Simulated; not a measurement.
# 1T-VSe2 bilayer (AB) in a perpendicular field

Wanted: the out-of-plane response of the 1T-VSe2 bilayer (AB). A positive field points along +c.

Program: an electronic-structure code. Level of theory: plane-wave DFT, PBE-D3(BJ), built-in PAW. Results are calculated unless marked as measured.

## (1) The structure

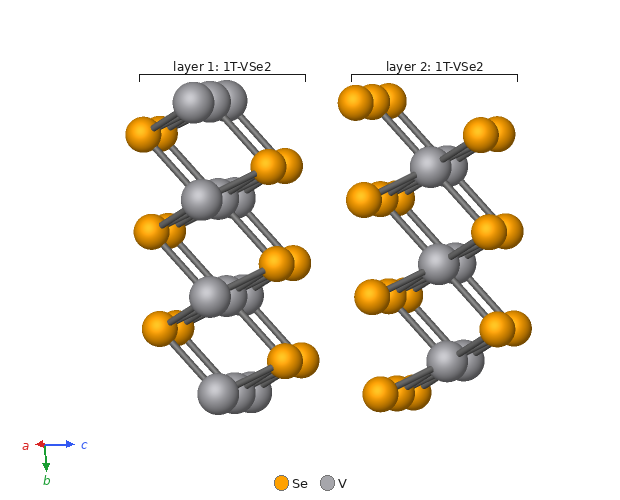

The cell as given, from the side, with the c axis across the page (selenium orange, vanadium grey). 2×3×1 cells are drawn. Bonds to atoms that aren't drawn are left out. Some periodic images of atoms are drawn too.

The cell holds 6 atoms: 4 Se and 2 V. Its edges and angles: a = 3.330 Å, b = 3.330 Å, c = 51.184 Å, α = 90.0°, β = 90.0°, γ = 120.0°. Regions: layer 1: 1T-VSe2, 3 atoms (2 Se and 1 V); layer 2: 1T-VSe2, 3 atoms (2 Se and 1 V). Vacuum lies along c.

## (2) Relaxing the slab

The starting cell is a guess, so the in-plane lattice and the atoms are relaxed first, with the slab cut off from its images along the normal.

File input.yaml:

```yaml
crystal:
  lattice:
    - [3.33, 0.0, 0.0]
    - [-1.665, 2.8838645946, 0.0]
    - [0.0, 0.0, 51.183533776]
  atoms:
    - { symbol: Se, position: [0.6666666667, 0.3333333333, 0.4014963111] }
    - { symbol: V, position: [0.0, 0.0, 0.4356065671], spin: 1.0 }
    - { symbol: Se, position: [0.3333333333, 0.6666666667, 0.4697168233] }
    - { symbol: Se, position: [0.0, 0.0, 0.5302831767] }
    - { symbol: V, position: [0.3333333333, 0.6666666667, 0.5643934329], spin: 1.0 }
    - { symbol: Se, position: [0.6666666667, 0.3333333333, 0.5985036889] }
  periodic: [true, true, false]
magnetization:
  spin_polarized: true
kpoints:
  mp_grid: { grid: [12, 12, 1] }
hamiltonian:
  xc: pbe
  dispersion: d3bj
scf:
  occupations: { method: fermi_dirac, width: 0.05 }
  convergence: { dr2_threshold: 1.0e-09 }
relax:
  f_tol: 0.004
  max_steps: 90
  cell: {}
output:
  write_potential: true
  write_density: true
  volumetric_format: npy
```

The run is started by

```console
> dft run input.yaml --threads 4 --pin off --max-ram 12288MiB --backend cpu --events-out ev --progress --plain --runs-dir out
```

Numbers of over 12 decimals in the logs are rounded to 6 here.

Output:

```text
Warning: relax.cell: scf.convergence.dr2_threshold = 1e-9 eV is looser than the 1.48754800004e-10 eV advised for a relaxation that steers and ends on the stress (1e-10 eV for each atom of the cell: 6, times the square of relax.cell.stress_2d_tol = 0.05 N/m over 20.1 Å (the atoms' height at the walk's start and 5 Å past either face), 2.490e-2 GPa, over a crystal's default 0.05). What an SCF threshold leaves in a stress goes as its square root, and in the free energy as the threshold itself, and one threshold admits the most on a small cell: [figures from the program's tests cut] Set scf.convergence.dr2_threshold to 1.48754800004e-10 eV or tighter. [rest of the remark cut]
Engine: dft, x86_64-unknown-linux-gnu
Pseudopotentials: kind: paw
Pseudopotential: Se, paw, valence charge 16, recommended cutoff 420 eV (normal), Se.paw
Pseudopotential: V, paw, valence charge 13, recommended cutoff 420 eV (normal), V.paw
Functional definition: PBE
  parameter kappa = 0.804
  parameter beta = 0.066725
  exchange = pbe_x(kappa = kappa, mu = beta*pi^2/3)
  correlation = pbe_c(beta = beta)
Crystal: 6 atoms, lattice volume = 491.529 Å³
Basis set: ecut = 420 eV, 9723 PW (Γ), exchange–correlation on 48×48×720 points (8 copies of the dense FFT grid, shifted against one another)
Bands: 56, of which v1, the nominal top of the filled ones, is band 45 counted from 1 (44 counted from 0)
Symmetry: 12 space group operations
Space group: P-3m1 (ITA 164), of the structure as read, at distance tolerance 7.9e-5 Å
Magnetic group: BNS 164.85 (UNI 1315), of the structure as read, at distance tolerance 7.9e-5 Å
k-points: 19 of 144
Non-local potential: Se, projectors of the file, l = 0: 2, l = 1: 2, l = 2: 3, l = 3: 1
Non-local potential: V, projectors of the file, l = 0: 3, l = 1: 2, l = 2: 3, l = 3: 1
PAW form: soft (Blöchl's): semilocal exchange-correlation on the pseudo side does not see the compensation charge
PAW one-centre angular grid: Se, 590 points (default); XC on 64 Gauss nodes
PAW one-centre angular grid: V, 590 points (default); XC on 64 Gauss nodes
Initial density: superposition of atomic densities (neutral atoms: chi_scale 0, normalization atom)
Starting moments: Σ|m| = 2 μB on 2 of 6 sites
Initial wavefunctions: pseudopotential atomic-orbital guess
Functional: x = pbe(κ = 0.804, μ = 0.219515), c = pbe(β = 0.066725)
iter 1 solved again at ethr=3.07e-3 eV; its pass at ethr=3.10e-3 eV (dr2=2.76e0 eV) is discarded
SCF iter   1: F=—  HF=-27707.910446 eV  |F-HF|=—  |Δ(HF+E_count)|=         —  Δρ=1.27e-2 (↑1.27e-2 ↓9.38e-3)  dr2=2.78e0  dr2_m=5.89e-2  M=1.440 μB ∫|m|=1.988 μB  β_m=0.30  ethr=3.07e-3  ⟨swp⟩=1.9  Hψ=14070  notcnv=0
Mixer restart at iter 1: flushing history
preconditioner: auto → LDOS  [metal: Δε(μ)=0.078 eV  Ē_g=7.675 eV  σ=0.050 eV  W_gap=0.36  n_scr=32 (ndim 8)  ℏωp=9.8 eV  f_vac=0.729  D(μ)=2.33/eV (n_scr^D=14)]
spin=Collinear: LDOS preconditioning applied to the charge; magnetization (m = ρ↑ − ρ↓) channel mixes plain (no charge-response kernel on spin).
SCF iter   2: F=—  HF=-27706.982280 eV  |F-HF|=—  |Δ(HF+E_count)|=   9.28e-1  Δρ=6.56e-3 (↑6.56e-3 ↓5.41e-3)  dr2=6.20e-1  dr2_m=2.37e-2  M=1.457 μB ∫|m|=2.031 μB  β_m=0.40  ethr=3.07e-3  ⟨swp⟩=3.2  Hψ=4006  notcnv=0  defer=8
SCF iter   3: F=—  HF=-27706.841637 eV  |F-HF|=—  |Δ(HF+E_count)|=   1.41e-1  Δρ=2.34e-3 (↑2.10e-3 ↓2.34e-3)  dr2=5.43e-2  dr2_m=4.96e-3  M=1.466 μB ∫|m|=2.061 μB  β_m=0.56  ethr=6.89e-4  ⟨swp⟩=3.8  Hψ=3764  notcnv=0  defer=26
SCF iter   4: F=—  HF=-27706.885732 eV  |F-HF|=—  |Δ(HF+E_count)|=         —  Δρ=5.60e-4 (↑3.93e-4 ↓5.60e-4)  dr2=1.50e-3  dr2_m=3.76e-4  M=1.474 μB ∫|m|=2.082 μB  β_m=0.56  ethr=6.03e-5  ⟨swp⟩=3.1  Hψ=4056  notcnv=0  defer=47
SCF iter   5: F=—  HF=-27706.888561 eV  |F-HF|=—  |Δ(HF+E_count)|=   2.83e-3  Δρ=3.48e-4 (↑3.43e-4 ↓3.48e-4)  dr2=1.86e-4  dr2_m=3.98e-4  M=1.494 μB ∫|m|=2.118 μB  β_m=0.78  ethr=1.67e-6  ⟨swp⟩=3.0  Hψ=3846  notcnv=0  defer=47
SCF iter   6: F=—  HF=-27706.889249 eV  |F-HF|=—  |Δ(HF+E_count)|=         —  Δρ=2.26e-4 (↑2.20e-4 ↓2.26e-4)  dr2=1.45e-5  dr2_m=2.12e-4  M=1.507 μB ∫|m|=2.147 μB  β_m=0.78  ethr=2.07e-7  ⟨swp⟩=2.8  Hψ=4204  notcnv=0  defer=48
SCF iter   7: F=—  HF=-27706.889336 eV  |F-HF|=—  |Δ(HF+E_count)|=   8.69e-5  Δρ=1.76e-4 (↑1.76e-4 ↓1.49e-4)  dr2=7.45e-6  dr2_m=1.17e-4  M=1.514 μB ∫|m|=2.162 μB  β_m=0.36  ethr=1.61e-8  ⟨swp⟩=3.3  Hψ=4595  notcnv=0  defer=48
SCF iter   8: F=—  HF=-27706.889314 eV  |F-HF|=—  |Δ(HF+E_count)|=   2.23e-5  Δρ=1.01e-4 (↑9.80e-5 ↓1.01e-4)  dr2=6.70e-6  dr2_m=3.92e-5  M=1.518 μB ∫|m|=2.169 μB  β_m=0.71  ethr=8.28e-9  ⟨swp⟩=3.0  Hψ=4464  notcnv=0  defer=48
SCF iter   9: F=—  HF=-27706.889359 eV  |F-HF|=—  |Δ(HF+E_count)|=   4.52e-5  Δρ=2.65e-5 (↑2.26e-5 ↓2.65e-5)  dr2=1.54e-6  dr2_m=2.57e-6  M=1.528 μB ∫|m|=2.190 μB  β_m=0.63  ethr=7.44e-9  ⟨swp⟩=3.1  Hψ=4699  notcnv=0  defer=51
SCF iter  10: F=—  HF=-27706.889360 eV  |F-HF|=—  |Δ(HF+E_count)|=   7.80e-7  Δρ=1.38e-5 (↑1.22e-5 ↓1.38e-5)  dr2=2.84e-7  dr2_m=7.44e-7  M=1.527 μB ∫|m|=2.188 μB  β_m=0.82  ethr=1.71e-9  ⟨swp⟩=3.0  Hψ=3398  notcnv=0  defer=51
SCF iter  11: F=—  HF=-27706.889360 eV  |F-HF|=—  |Δ(HF+E_count)|=   2.48e-7  Δρ=1.94e-6 (↑1.94e-6 ↓1.16e-6)  dr2=3.05e-8  dr2_m=7.29e-9  M=1.527 μB ∫|m|=2.187 μB  β_m=0.72  ethr=3.16e-10  ⟨swp⟩=3.2  Hψ=3768  notcnv=0  defer=51
SCF iter  12: F=—  HF=-27706.889360 eV  |F-HF|=—  |Δ(HF+E_count)|=   3.11e-8  Δρ=3.59e-7 (↑3.59e-7 ↓3.52e-7)  dr2=2.82e-10  dr2_m=4.29e-10  M=1.527 μB ∫|m|=2.187 μB  β_m=0.83  ethr=3.39e-11  ⟨swp⟩=3.2  Hψ=4264  notcnv=0  defer=51
SCF iter  13: F=-27706.889360 eV  HF=-27706.889360 eV  |F-HF|=8.80e-10  |Δ(HF+E_count)|=   1.15e-8  Δρ=9.68e-8 (↑9.68e-8 ↓6.12e-8)  dr2=1.70e-10  dr2_m=1.89e-11  M=1.527 μB ∫|m|=2.187 μB  ethr=1.00e-12  ⟨swp⟩=6.9  Hψ=13626  notcnv=0
SCF 1 converged in 13 iterations: F = -27706.889360 eV  dr2 = 1.70e-10
  greatest PAW one-centre occupation: 1.000 electrons in one spin orbital (limit 2), on the Se atom at site 3 (counted from 0), in its partial waves of l = 2
relax step   1: F+E_penalty+E_count = -27706.88935977 eV  Δ(F+E_penalty+E_count) = +0.000e0 eV  max|allowed force component| = 1.748e0 eV/Å  Δτ_max = 0.0000 Å  P = -8.792 N/m  Ω = 491.529 Å³  fix = [c, alpha, beta]  reactions: c -0.000 N/m  (13 SCF iters, accepted)
Crystal: 6 atoms, lattice volume = 486.410 Å³
Basis set: ecut = 420 eV, 9675 PW (Γ), exchange–correlation on 48×48×720 points (8 copies of the dense FFT grid, shifted against one another)
Initial density: handed on by an earlier stage of this run
[...]
relax step   4: F+E_penalty+E_count = -27707.57494764 eV  Δ(F+E_penalty+E_count) = +1.290e-3 eV  max|allowed force component| = 8.199e-2 eV/Å  Δτ_max = 0.1000 Å  P = +0.013 N/m  Ω = 477.294 Å³  energy of the carried Pulay correction = +4.967e-4 eV  fix = [c, alpha, beta]  (12 SCF iters, rejected (line search))
[...]
relax step   5: F+E_penalty+E_count = -27707.57994833 eV  Δ(F+E_penalty+E_count) = -3.711e-3 eV  max|allowed force component| = 3.730e-2 eV/Å  Δτ_max = 0.0350 Å  P = -0.228 N/m  Ω = 477.301 Å³  energy of the carried Pulay correction = +4.964e-4 eV  fix = [c, alpha, beta]  reactions: c -0.000 N/m  (12 SCF iters, accepted)
[...]
relax step   6: F+E_penalty+E_count = -27707.58039598 eV  Δ(F+E_penalty+E_count) = -4.477e-4 eV  max|allowed force component| = 1.156e-2 eV/Å  Δτ_max = 0.0095 Å  P = -0.011 N/m  Ω = 475.709 Å³  energy of the carried Pulay correction = +5.529e-4 eV  fix = [c, alpha, beta]  reactions: c -0.000 N/m  (12 SCF iters, accepted)
[...]
relax step   7: F+E_penalty+E_count = -27707.58045260 eV  Δ(F+E_penalty+E_count) = -5.662e-5 eV  max|allowed force component| = 3.275e-3 eV/Å  Δτ_max = 0.0047 Å  P = -0.002 N/m  Ω = 475.507 Å³  energy of the carried Pulay correction = +5.601e-4 eV  fix = [c, alpha, beta]  reactions: c -0.000 N/m  (10 SCF iters, accepted)
Initial wavefunctions: pseudopotential atomic-orbital guess (no wavefunctions were taken with the density)
iter 1 solved again at ethr=4.83e-7 eV; its pass at ethr=3.10e-3 eV (dr2=4.35e-4 eV) is discarded
SCF iter   1: F=—  HF=-27707.579895 eV  |F-HF|=—  |Δ(HF+E_count)|=         —  Δρ=9.96e-6 (↑9.96e-6 ↓9.83e-6)  dr2=9.86e-7  dr2_m=1.81e-9  M=0.356 μB ∫|m|=0.502 μB  β_m=0.65  ethr=4.83e-7  ⟨swp⟩=5.9  Hψ=18500  notcnv=0
preconditioner: auto → LDOS  [metal: Δε(μ)=0.022 eV  Ē_g=7.817 eV  σ=0.050 eV  W_gap=0.11  n_scr=26 (ndim 8)  ℏωp=9.9 eV  f_vac=0.746  D(μ)=4.38/eV (n_scr^D=20)]
spin=Collinear: LDOS preconditioning applied to the charge; magnetization (m = ρ↑ − ρ↓) channel mixes plain (no charge-response kernel on spin).
SCF iter   2: F=—  HF=-27707.579804 eV  |F-HF|=—  |Δ(HF+E_count)|=   9.14e-5  Δρ=5.86e-6 (↑5.86e-6 ↓5.18e-6)  dr2=3.89e-7  dr2_m=1.09e-9  M=0.356 μB ∫|m|=0.502 μB  β_m=0.48  ethr=1.10e-9  ⟨swp⟩=4.0  Hψ=5215  notcnv=0
SCF iter   3: F=—  HF=-27707.579804 eV  |F-HF|=—  |Δ(HF+E_count)|=   7.41e-8  Δρ=2.58e-6 (↑2.58e-6 ↓2.29e-6)  dr2=7.97e-8  dr2_m=3.13e-10  M=0.356 μB ∫|m|=0.502 μB  β_m=0.57  ethr=4.33e-10  ⟨swp⟩=3.6  Hψ=4687  notcnv=0
SCF iter   4: F=—  HF=-27707.579804 eV  |F-HF|=—  |Δ(HF+E_count)|=   1.46e-7  Δρ=4.72e-7 (↑4.72e-7 ↓4.31e-7)  dr2=1.28e-9  dr2_m=4.89e-11  M=0.356 μB ∫|m|=0.502 μB  β_m=0.62  ethr=8.86e-11  ⟨swp⟩=2.0  Hψ=2637  notcnv=0
SCF iter   5: F=—  HF=-27707.579804 eV  |F-HF|=—  |Δ(HF+E_count)|=   6.65e-8  Δρ=2.18e-7 (↑2.18e-7 ↓1.87e-7)  dr2=1.63e-10  dr2_m=3.81e-11  M=0.356 μB ∫|m|=0.502 μB  β_m=0.78  ethr=1.42e-12  ⟨swp⟩=3.7  Hψ=4727  notcnv=0
SCF iter   6: F=-27707.579804 eV  HF=-27707.579804 eV  |F-HF|=2.40e-10  |Δ(HF+E_count)|=   2.36e-8  Δρ=9.87e-8 (↑9.87e-8 ↓3.39e-8)  dr2=1.20e-10  dr2_m=5.93e-12  M=0.356 μB ∫|m|=0.502 μB  ethr=1.00e-12  ⟨swp⟩=12.8  Hψ=14217  notcnv=0
SCF 8 converged in 6 iterations: F = -27707.579804 eV  dr2 = 1.20e-10
relax step   8: F+E_penalty+E_count = -27707.57980394 eV  Δ(F+E_penalty+E_count) = +6.487e-4 eV  max|allowed force component| = 3.430e-3 eV/Å  Δτ_max = 0.0000 Å  P = +0.004 N/m  Ω = 475.507 Å³  fix = [c, alpha, beta]  reactions: c +0.000 N/m  stress off target by 3.98e-3 N/m on what of the cell is left free  SCF on the basis re-selected at this cell (its energy is not comparable with the rows above)  (6 SCF iters)
basis re-selected at this cell: Δ(F+E_penalty+E_count) = +6.487e-4 eV, ΔP = +0.006 N/m vs the last step (what re-selecting the basis moved, of the pressure what is left beyond the Pulay correction that the steps carried, after the strain that the cell walked since its last selection, with what the two solves' SCF thresholds leave and, on support functions, any second-order correction that the steps lacked; it is no m [...]
WARN: The output density's exchange-correlation potential varies sharply where the density is thin. Do not read a vacuum level from v_tot or v_xc, or from such a field of the output density. On a cell that repeats whose density bears no net charge and no dipole along the vacuum's axis use v_es (v_loc + v_h of the components); under efield.dipole_correction with no amplitude use v_es + v_field, which holds any externa [...]
SCF converged after 6 iterations
Magnetization: 0.3557 μB (45.1779 up, 44.8221 down)
Absolute magnetization: 0.4993 μB (∫|ρ↑−ρ↓|, with the PAW one-centre terms)
Spin contamination: 0.0048 ħ² per cell (⟨S²⟩ above its minimum at these occupations)
Per-site moments (μB) at R_I (Å): [(-0.012904, 1.021030), (0.177163, 1.016594), (-0.011170, 1.016594), (-0.011170, 1.016594), (0.177163, 1.016594), (-0.012904, 1.021030)]
Free energy (F): -27707.579804 eV
Harris-Foulkes:  -27707.579804 eV  (|F-HF|=2.40e-10)
Internal energy: -27707.543426 eV  (E = F + TS)
E sigma→0 (E₀):  -27707.561615 eV
Entropy (-TS):   -0.036378 eV (-6.063 meV/atom)
Fermi energy:    -5.005963 eV
--- Per-component energies (eV) ---
  E_band       = -3257.057450
  E_kinetic    = 1148.887838
  E_local      = -711837.766944  (includes V_loc(G=0)·N_el)
  E_nonlocal   = -2473.829302
  E_hartree    = 355075.556507
  E_xc         = -679.556625
  E_vxc        = -725.924909  (∫ρ·V_xc dr)
  E_paw        = -9870.534624  (= ΣΔE_a)
  E_vpaw       = 480.464273  (= ΣTr[D̂ρ^β])
  E_aug_tail   = -0.001833  (compensation charges beyond the density's cutoff)
  E_ewald      = 340932.048960
  E_disp       = -2.347404  (pairwise vdW)
  E_smearing   = -0.036378  (= −TS)
  E_closure    = -0.000000  (closes the sum)
  Σ components = -27707.579804   (vs F -27707.579804, Δ=0.00e0)
--- Forces (eV/Å), atoms counted from 1 ---
  atom   1  Se    -0.00000000     0.00000000    -0.00342995
  atom   2  V     -0.00000000    -0.00000000     0.00238044
  atom   3  Se     0.00000000    -0.00000000    -0.00114750
  atom   4  Se    -0.00000000     0.00000000     0.00114750
  atom   5  V      0.00000000     0.00000000    -0.00238044
  atom   6  Se     0.00000000    -0.00000000     0.00342995
  max |Σ_I F_I| component: 2.31e-18 eV/Å
--- 2D stress c σ (N/m, compression-positive) ---
        0.003975      -0.000000       0.000000
       -0.000000       0.003975       0.000000
        0.000000       0.000000       0.000000
  P = ½ c Tr σ = 0.0040 N/m
--- Band table (eV; the first three rows and the last of 38) ---
  k-point 0 ↑: bands = [... 41 lower, -5.1157, -5.1157, -5.1116, -5.1116, -4.7135, -3.9609, -3.9609, -3.8620, ... 7 higher]
  k-point 1 ↑: bands = [... 41 lower, -5.5204, -5.3263, -5.3043, -5.2040, -4.9130, -4.0573, -3.9128, -3.8506, ... 7 higher]
  k-point 2 ↑: bands = [... 41 lower, -6.1108, -5.6932, -5.6494, -5.2760, -5.1171, -4.1624, -3.8799, -3.7553, ... 7 higher]
  k-point 18 ↓: bands = [... 41 lower, -7.7228, -7.6555, -7.6555, -4.1588, -4.0235, -4.0235, -3.9270, -3.9270, ... 7 higher]
  the weakly bound empty levels are not read free of the cell's end (no_gap_told)
--- Relaxed structure (7 steps of the walk, 6 accepted, 1 SCFs on fresh bases) ---
  F+E_penalty+E_count = -27707.57980394 eV   max|allowed force component| = 3.430e-3 eV/Å   (the final SCF, on the basis selected at the relaxed cell)
  cell:  # Å, volume = 475.5070 Å³
    - [3.275277, 0, 0]
    - [-1.637638, 2.836473, 0]
    - [0, 0, 51.183533776]
  atoms:
    - { symbol: Se, position: [0.666667, 0.333333, 0.408420] }
    - { symbol: V, position: [4.57069467398512e-18, 0, 0.439624] }
    - { symbol: Se, position: [0.333333, 0.666667, 0.470502] }
    - { symbol: Se, position: [-8.935491528558988e-19, 0, 0.529498] }
    - { symbol: V, position: [0.333333, 0.666667, 0.560376] }
    - { symbol: Se, position: [0.666667, 0.333333, 0.591580] }
```

It took 3.1 min on 4 threads of Intel Xeon Platinum 8375C at 2.90GHz (Ice Lake), shared host; peak memory 1.6 GiB.

Relaxation path:

```
step  energy less that of the first step (eV)  largest force component (eV/Å)  volume (Å³)
   1                                   0.0000                          1.7477       491.53
   2                                  -0.6312                          0.3677       486.41
   3                                  -0.6869                          0.0883       479.59
   4                                  -0.6856                          0.0820       477.29
   5                                  -0.6906                          0.0373       477.30
   6                                  -0.6910                          0.0116       475.71
   7                                  -0.6911                          0.0033       475.51
  8*                                  -0.6904                          0.0034       475.51
```

Relaxation steps marked * repeat the geometry before them on a plane-wave basis chosen anew for their cell, so energy and pressure can jump there. Relaxation step 4 was tried and not accepted.

The run keeps the 12 symmetry operations that it works with, so distortions that break them were not tested.

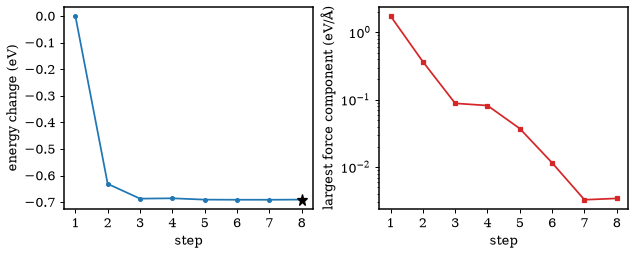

Energy and largest force along the relaxation. Stars mark steps on a basis chosen anew.

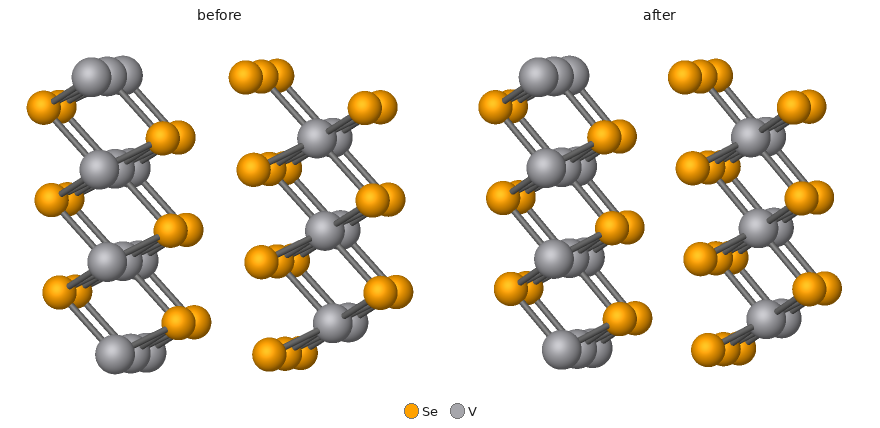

The structure before and after the relaxation, drawn at the same scale. Bonds to atoms that aren't drawn are left out.

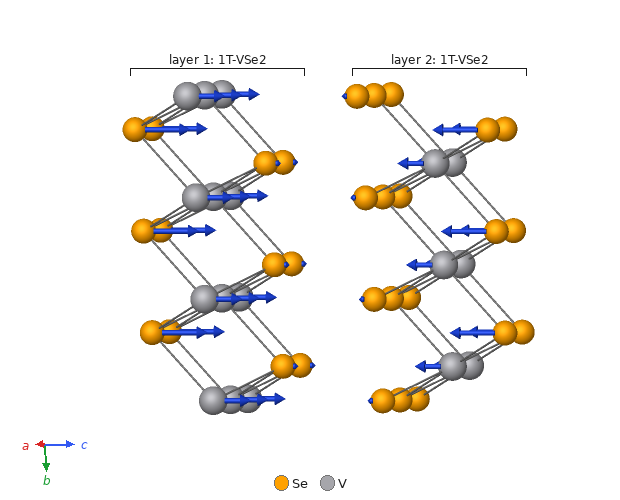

Displacements in the relaxation, exaggerated, measured against the changing cell; the longest in the cell stands for 0.35 Å. Bonds to atoms that aren't drawn are left out. 2×3×1 cells are drawn. Some periodic images of atoms are drawn too.

```
cell as run  before  after  change
      a (Å)   3.330  3.275  -1.6 %
      b (Å)   3.330  3.275  -1.6 %
```

The atoms that moved most (Å, along periodic axes as changes of fractional coordinates times the final cell, across vacuum about the mean position):

```
atom     dx     dy      dz  length
 Se1  0.000  0.000   0.354   0.354
 Se6  0.000  0.000  -0.354   0.354
  V5  0.000  0.000  -0.206   0.206
  V2  0.000  0.000   0.206   0.206
 Se3  0.000  0.000   0.040   0.040
 Se4  0.000  0.000  -0.040   0.040
```

Final coordinates:

```xyz
6
Lattice="3.2753 0.0000 0.0000 -1.6376 2.8365 0.0000 0.0000 0.0000 51.1835" Properties=species:S:1:pos:R:3
Se    1.6376    0.9455   20.9044
V     0.0000    0.0000   22.5015
Se    0.0000    1.8910   24.0820
Se    0.0000    0.0000   27.1016
V     0.0000    1.8910   28.6820
Se    1.6376    0.9455   30.2792
```

This step gave:

```
energy at zero smearing : -27707.5616 eV
total moment            : 0.3557 μB
site moments            : -0.01290, 0.1772, -0.01117, -0.01117, 0.1772, -0.01290 μB
```

Site moment by atom:

```
atom  site moment (μB)
 Se1            -0.013
  V2             0.177
 Se3            -0.011
 Se4            -0.011
  V5             0.177
 Se6            -0.013
```

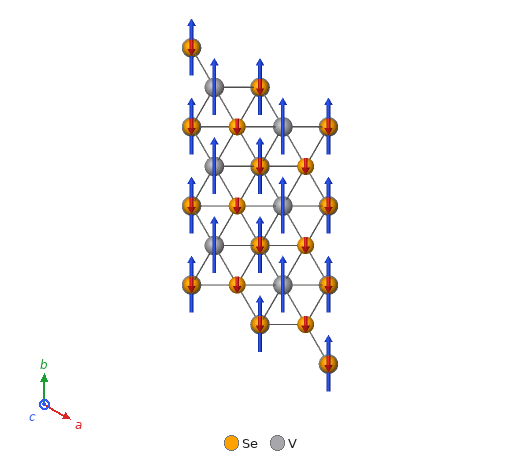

Site moment as arrows, the longest 0.177 μB. Up and down stand for the sign. Arrows give size and sign along the axis of quantisation, drawn up and down the page. Each arrow also spans its atom, so small moments look longer than they are. The two directions have two colours. Bonds to atoms that aren't drawn are left out. 2×3×1 cells are drawn. Some periodic images of atoms are drawn too.

The lattice constant a goes from 3.330 to 3.275 Å.

(Part 1 of 4 ends here.)

[Logs are printed without paths, hosts, clocks, repeated set-up lines and the standing remarks that a program may print on its own settings, such as how far it seeks lower states.]

[Hosts, paths, dates, database ids (printed as entryN), source tags and the programs' standing remarks are cut or masked in the printed files.]

[Maps of the electrostatic potential energy from the program leave out the sawtooth potential of an applied field or a dipole correction, so their vacuum need not be flat; planar profiles and work functions include it.]
